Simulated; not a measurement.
# Calculations on SnSiH7OCl

**1. Relaxation**

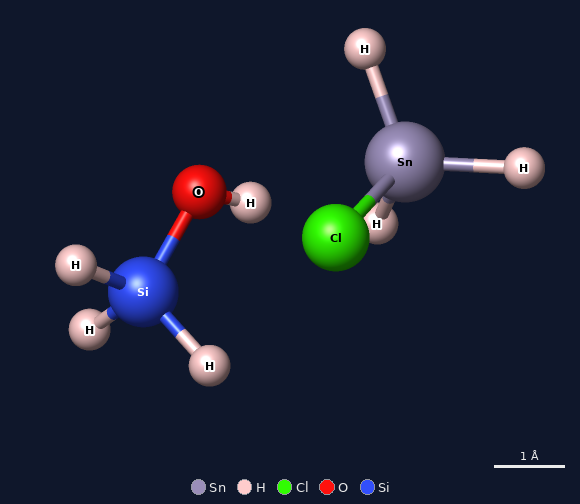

SnSiH$_{7}$OCl, before the relaxation. The picture is a ball-and-stick view, seen from a free direction.

The run was meant to prepare an end point of a later path (reaction) calculation, from a guessed geometry; whether the relaxed structure still is that end point isn't judged here.

These are results of an electronic-structure code, RKS BLYP-D4/def2-SVP, not measurements.

The input:
```yaml
crystal:
  periodic: [false, false, false]
  atoms:
    - { symbol: Sn, position_ang: [-0.216008, -0.24618, -0.215681] }
    - { symbol: H, position_ang: [-0.177377, -0.182689, 1.524102] }
    - { symbol: Cl, position_ang: [2.021713, -0.371099, -1.046817] }
    - { symbol: H, position_ang: [-0.978159, 1.146742, -0.888038] }
    - { symbol: H, position_ang: [-0.978536, -1.723201, -0.710063] }
    - { symbol: O, position_ang: [1.167997, 2.072066, 1.430473] }
    - { symbol: Si, position_ang: [2.763047, 1.843341, 1.968952] }
    - { symbol: H, position_ang: [3.163996, 0.394902, 1.935596] }
    - { symbol: H, position_ang: [3.615925, 2.659278, 1.051565] }
    - { symbol: H, position_ang: [2.931254, 2.357057, 3.372628] }
    - { symbol: H, position_ang: [0.519749, 1.499383, 1.911083] }
basis:
  gaussian: { orbitals: def2-SVP }
hamiltonian:
  xc: blyp
  dispersion: d4
relax:
  f_tol: 0.03
  max_steps: 50
```

Launched with:
```bash
dft run input.yaml --threads 4 --pin off --max-ram 5120MiB --backend cpu --events-out ev --progress --plain --runs-dir out
```

Question: Where does the relaxation end?

Answer: The energy falls by 2.85 kcal/mol in 36 accepted moves (39 points after the start). The largest force component goes from 0.42 to 0.007 eV/Å. The line search rejected the trial steps at points 2, 10, 29 of the run, counted from 0. The forces were under the threshold at step 12 (counted from 0), but the run went on from there. H11 moves most after the best rigid fit: 1.06 Å. By element the largest moves are H 1.06 Å, Cl 0.89 Å, O 0.83 Å, Si 0.18 Å, Sn 0.11 Å. Some distances before and after: Sn1–O6 3.162 → 3.026 Å, Sn1–Cl3 2.390 → 2.411 Å, O6–H11 0.990 → 0.975 Å, Sn1–H2 1.741 → 1.728 Å. Among the angles between lasting bonds that change: H2–Sn1–H4 111.7° → 116.2°, Cl3–Sn1–H5 105.5° → 102.6°, Si7–O6–H11 112.5° → 115.2°.

History of the run:

| step | E − E(0), kcal/mol | largest force component, eV/Å | note |
| --- | --- | --- | --- |
| 0 | 0.00 | 0.4164 |  |
| 1 | -0.54 | 0.3429 |  |
| 2 | -0.27 | 1.2652 | rejected |
| 3 | -0.97 | 0.1058 |  |
| 4 | -1.32 | 0.0682 |  |
| 5 | -1.63 | 0.4689 |  |
| 6 | -1.74 | 0.6675 |  |
| 7 | -2.29 | 0.1010 |  |
| 8 | -2.42 | 0.1043 |  |
| 9 | -2.46 | 0.0760 |  |
| 10 | -2.32 | 0.7795 | rejected |
| 12 | -2.59 | 0.0300 |  |
| 13 | -2.61 | 0.0370 |  |
| 15 | -2.63 | 0.0454 |  |
| 16 | -2.65 | 0.0650 |  |
| 18 | -2.68 | 0.1462 |  |
| 19 | -2.70 | 0.1682 |  |
| 21 | -2.72 | 0.2198 |  |
| 22 | -2.74 | 0.2145 |  |
| 24 | -2.79 | 0.0222 |  |
| 25 | -2.80 | 0.1662 |  |
| 27 | -2.81 | 0.0071 |  |
| 28 | -2.82 | 0.0340 |  |
| 30 | -2.83 | 0.0479 |  |
| 31 | -2.84 | 0.0506 |  |
| 33 | -2.84 | 0.0396 |  |
| 34 | -2.85 | 0.0554 |  |
| 36 | -2.85 | 0.0836 |  |
| 37 | -2.85 | 0.0668 |  |
| 39 | -2.85 | 0.0070 |  |

Final geometry:

```xyz
11

Sn   -0.2436   -0.1475   -0.2610
H    -0.9274   -0.5903    1.2632
Cl    2.0553   -0.8715   -0.3152
H    -0.2957    1.5278   -0.6609
H    -0.9707   -1.1016   -1.5217
O     1.0963    1.4253    1.9502
Si    2.7211    1.9089    1.8015
H     3.6821    0.8116    2.1464
H     2.8795    2.3506    0.3864
H     2.9891    3.0691    2.7223
H     0.8476    1.0671    2.8225
```

The end point in the same view:

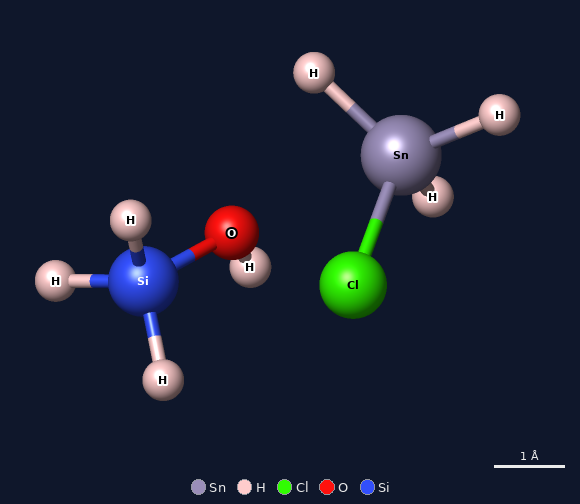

**2. Relaxation**

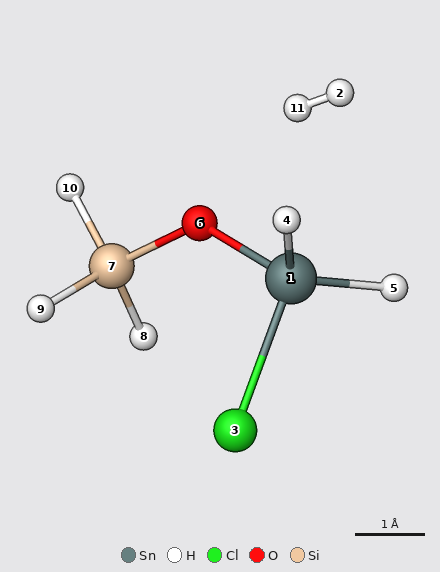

Starting structure of SnSiH₇OCl. A ball-and-stick model, seen at a tilt.

The run was meant to prepare an end point of a later path (reaction) calculation, from a guessed geometry; whether the relaxed structure still is that end point isn't judged here.

Theory: RKS BLYP-D4/def2-SVP.

Input file:
```yaml
crystal:
  periodic: [false, false, false]
  atoms:
    - { symbol: Sn, position_ang: [0.426952, 0.25248, -0.214523] }
    - { symbol: H, position_ang: [-1.310002, 0.299049, 2.161399] }
    - { symbol: Cl, position_ang: [2.175661, 0.246684, -1.848076] }
    - { symbol: H, position_ang: [-0.871995, 1.238899, -0.774387] }
    - { symbol: H, position_ang: [0.120551, -1.395785, 0.195087] }
    - { symbol: O, position_ang: [1.250241, 1.166942, 1.336923] }
    - { symbol: Si, position_ang: [2.825079, 1.643336, 1.697011] }
    - { symbol: H, position_ang: [3.760793, 0.467508, 1.728747] }
    - { symbol: H, position_ang: [3.348308, 2.645305, 0.709067] }
    - { symbol: H, position_ang: [2.782085, 2.269689, 3.058733] }
    - { symbol: H, position_ang: [-0.674074, 0.615493, 2.283819] }
basis:
  gaussian: { orbitals: def2-SVP }
hamiltonian:
  xc: blyp
  dispersion: d4
relax:
  f_tol: 0.03
  max_steps: 50
```

Run as
```bash
dft run input.yaml --threads 4 --pin off --max-ram 5120MiB --backend cpu --events-out ev --progress --plain --runs-dir out
```

### Where does the relaxation end?

Over 14 accepted moves (15 points after the start) the energy falls by 2.44 kcal/mol. Largest force component: 1.7 eV/Å at the start, 0.0064 eV/Å at the end. The line search rejected the trial step at point 6 of the run, counted from 0. The forces were under the threshold at step 10 (counted from 0), but the run went on from there. The atom that moves furthest after the best rigid fit is H2 (0.89 Å). By element the largest moves are H 0.89 Å, Sn 0.31 Å, Cl 0.28 Å, O 0.22 Å, Si 0.11 Å. Some distances before and after: H2–H11 0.721 → 0.769 Å, Sn1–O6 1.980 → 2.008 Å. The run took 19 s on 4 threads of Arm Neoverse V2 (shared host), peak memory 0.17 GiB.

Step by step:

| step | E − E(0), kcal/mol | largest force component, eV/Å | note |
| --- | --- | --- | --- |
| 0 | 0.00 | 1.7227 |  |
| 1 | -2.00 | 0.1116 |  |
| 2 | -2.27 | 0.0471 |  |
| 3 | -2.31 | 0.0608 |  |
| 4 | -2.32 | 0.1017 |  |
| 5 | -2.35 | 0.0621 |  |
| 6 | -2.34 | 0.3767 | rejected |
| 7 | -2.38 | 0.0654 |  |
| 8 | -2.39 | 0.1577 |  |
| 9 | -2.39 | 0.1397 |  |
| 10 | -2.42 | 0.0101 |  |
| 11 | -2.42 | 0.0166 |  |
| 12 | -2.42 | 0.0966 |  |
| 13 | -2.43 | 0.0415 |  |
| 14 | -2.43 | 0.0095 |  |
| 15 | -2.44 | 0.0064 |  |

The structure at the end:

```xyz
11

Sn    0.5577    0.1466   -0.4796
H    -1.4332    0.6716    2.9597
Cl    2.4177    0.2201   -1.9787
H    -0.6909    1.1705   -1.0868
H     0.1919   -1.5033   -0.1318
O     1.2354    0.9777    1.2179
Si    2.7356    1.5936    1.6704
H     3.8151    0.5520    1.5826
H     3.1357    2.7643    0.8179
H     2.6043    2.0451    3.0938
H    -0.7357    0.8113    2.6683
```

After the run, drawn alike:

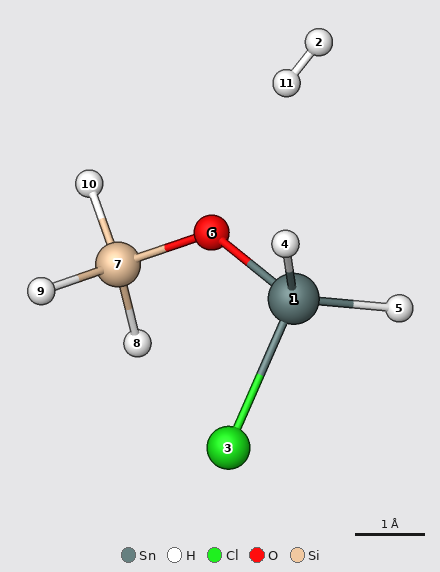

Limits of the set-up: the start holds two separate molecules, 2.2 Å apart at their closest, whose relative position is a soft coordinate.

**3. Path**

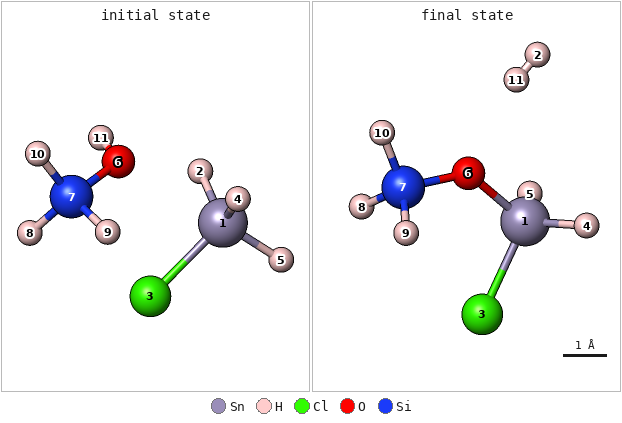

The two relaxed end points of a path for SnSiH7OCl, made up at the start of SnH$_{3}$Cl and SiH₄O. Style: ball-and-stick. Shown from a free direction.

The calculation used RKS BLYP-D4/def2-SVP.

Settings: 5 movable images; climbing image; force threshold 0.03 eV/Å; iteration limit 60.

Start:
```xyz
11

Sn   -0.2218   -0.1763   -0.2636
H    -0.9504   -0.5565    1.2568
Cl    2.0700   -0.9238   -0.2296
H    -0.2456    1.4837   -0.7254
H    -0.9253   -1.1689   -1.5078
O     1.0755    1.4635    1.9242
Si    2.7087    1.9257    1.8018
H     3.6486    0.8326    2.2121
H     2.9093    2.3137    0.3764
H     2.9645    3.1161    2.6867
H     0.8001    1.1399    2.8020
```

End:
```xyz
11

Sn    0.5842    0.0358   -0.4316
H    -1.5265    1.0175    2.8317
Cl    2.5102   -0.1402   -1.8358
H    -0.5793    1.0495   -1.2026
H     0.1152   -1.5484    0.0658
O     1.2294    1.0074    1.2027
Si    2.7390    1.5937    1.6635
H     3.7638    0.4972    1.7374
H     3.2389    2.6470    0.7157
H     2.5690    2.1988    3.0244
H    -0.8103    1.0914    2.5626
```

What barrier does the band find between them, and by what path?

Answer. The highest point, image 3, lies 109.5 kJ/mol above the start and 114.3 kJ/mol above the end; the end is at −4.8 kJ/mol relative to the start. Breaking: O6–H11 (0.98 → 1.18 at the top → 2.45 Å), Sn1–H2 (1.73 → 2.12 at the top → 4.01 Å). Forming: H2–H11 (2.89 → 1.10 at the top → 0.77 Å), Sn1–O6 (3.03 → 2.20 at the top → 2.01 Å). The band converged in 23 iterations, with a climbing image at the top.

Energies of the converged images:

| image | path (Å) | E (kJ/mol) |
| --- | --- | --- |
| 0 | 0.00 | 0.0 |
| 1 | 1.51 | 1.2 |
| 2 | 3.03 | 22.0 |
| 3 | 4.54 | 109.5 |
| 4 | 5.43 | 16.8 |
| 5 | 6.31 | -4.1 |
| 6 | 7.20 | -4.8 |

The geometry at the top of the path:

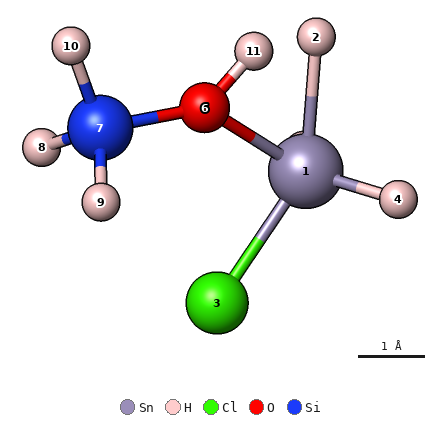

Limits of the set-up: the start holds two separate molecules, 2.9 Å apart at their closest, whose relative position is a soft coordinate.
